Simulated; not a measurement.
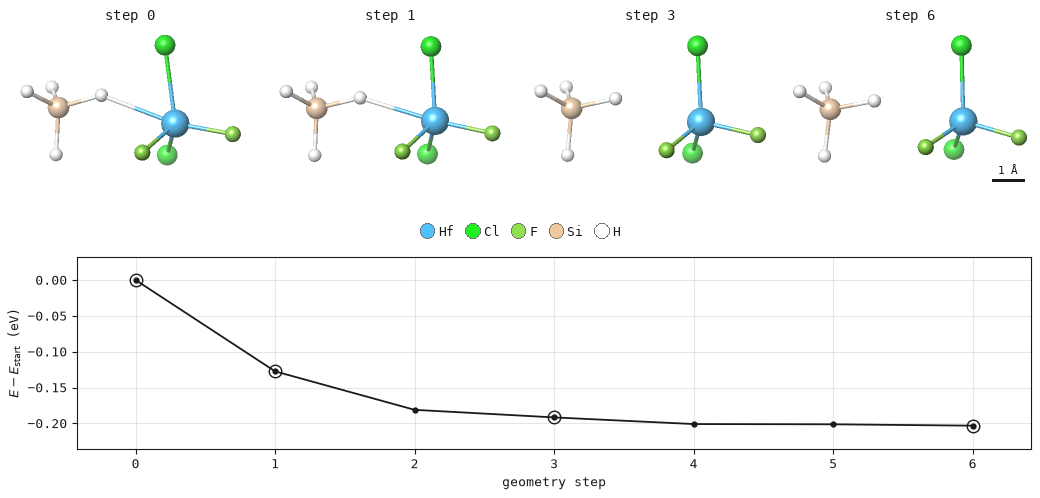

Frames of a relaxation of HfSiH$_{4}$Cl$_{2}$F$_{2}$, marked on the history of the run. Style: ball-and-stick. Shown at a tilt.

The run was meant to prepare an end point of a later path (reaction) calculation, from a guessed geometry; whether the relaxed structure still is that end point isn't judged here.

Computed with RHF/def2-SVP.

Input file:
```yaml
crystal:
  periodic: [false, false, false]
  atoms:
    - { symbol: Hf, position_ang: [-0.128754, -0.310423, 0.03638] }
    - { symbol: Cl, position_ang: [-0.275361, -0.5157, 2.496608] }
    - { symbol: Cl, position_ang: [2.066896, -0.466856, -0.852688] }
    - { symbol: F, position_ang: [-1.047681, 1.216076, -0.625251] }
    - { symbol: F, position_ang: [-1.072553, -1.784103, -0.691887] }
    - { symbol: Si, position_ang: [1.755895, 2.727272, 1.34861] }
    - { symbol: H, position_ang: [3.02933, 2.410163, 2.023358] }
    - { symbol: H, position_ang: [1.985702, 3.080158, -0.06592] }
    - { symbol: H, position_ang: [1.043437, 3.813084, 2.051346] }
    - { symbol: H, position_ang: [0.906389, 1.52093, 1.417543] }
basis:
  gaussian: { orbitals: def2-SVP }
hamiltonian:
  xc: hf
relax:
  f_tol: 0.03
  max_steps: 50
```

Launched with:
```bash
dft run input.yaml --threads 2 --pin off --max-ram 3072MiB --backend cpu --events-out ev --progress --plain --runs-dir out
```

### Describe the path.

The atom that moves furthest after the best rigid fit is Cl2 (0.52 Å). By element the largest moves are Cl 0.52 Å, H 0.37 Å, Hf 0.27 Å, Si 0.26 Å, F 0.24 Å. Some distances before and after: Hf1–H10 2.517 → 2.906 Å, Hf1–Cl2 2.473 → 2.371 Å, Si6–H10 1.477 → 1.486 Å. Over 6 geometry steps the energy falls by 0.203 eV. Largest force component: 1.4 eV/Å at the start, 0.014 eV/Å at the end. From step 0 to 1: Cl2 moves most (0.19 Å), energy −0.127 eV. From step 1 to 3: H8 moves most (0.23 Å), energy −0.064 eV. From step 3 to 6: Cl atoms move most (0.12 Å), energy −0.012 eV.

```csv
step,"E − E(0), eV","largest force component, eV/Å"
0,0.0000,1.3983
1,-0.1274,0.9578
2,-0.1812,0.1784
3,-0.1917,0.1076
4,-0.2010,0.0961
5,-0.2013,0.0578
6,-0.2033,0.0136
```

Limits of the set-up: Hartree-Fock leaves out electron correlation.

Time and hardware: the run behind this (10 atoms in its input) took 33 s of wall time on 2 threads of Intel Xeon Platinum 8259CL (Skylake/Cascade Lake), with a peak memory of 0.37 GiB. The host was shared, so the time is rough. The program was a development build.
